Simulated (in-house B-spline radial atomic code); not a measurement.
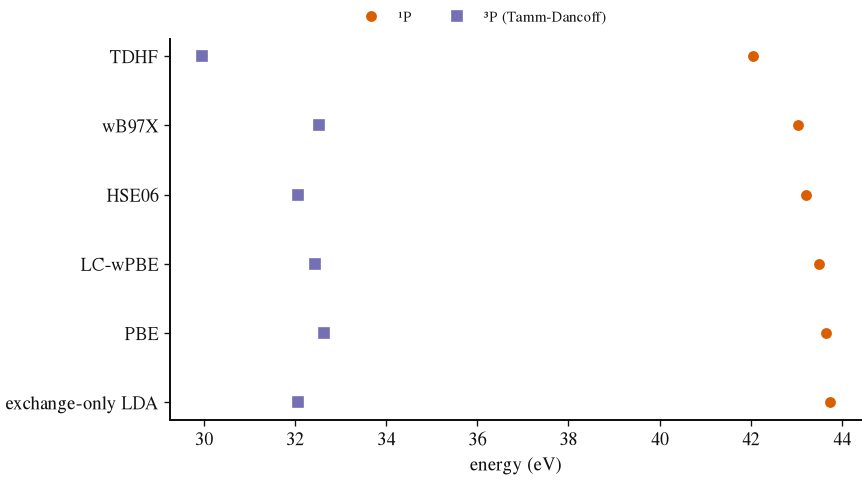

The closed-shell system Ag¹⁷⁺, [Ar] 3d10 4s2. All runs are linear response, non-relativistic, without spin-orbit coupling, computed with an in-house B-spline radial code. The plot shows the lowest ¹P (full response) and ³P (Tamm-Dancoff) excitations, 4s→4p, by HSE06, LC-wPBE, PBE, TDHF, exchange-only LDA and wB97X.

How far do the methods spread?

Answer. The ¹P energy runs from 42.0 eV (TDHF) to 43.7 eV (exchange-only LDA), the ³P energy from 29.9 eV (TDHF) to 32.6 eV (PBE). The gap between the two (full singlet less Tamm-Dancoff triplet) is smallest for wB97X (10.5 eV) and largest for TDHF (12.1 eV).

Cost: 6 timed runs behind this took 0.9 to 1.7 s of wall time each (median 1.4 s), on one thread of Arm Neoverse N1. The hosts were shared with other jobs, which can slow a run.
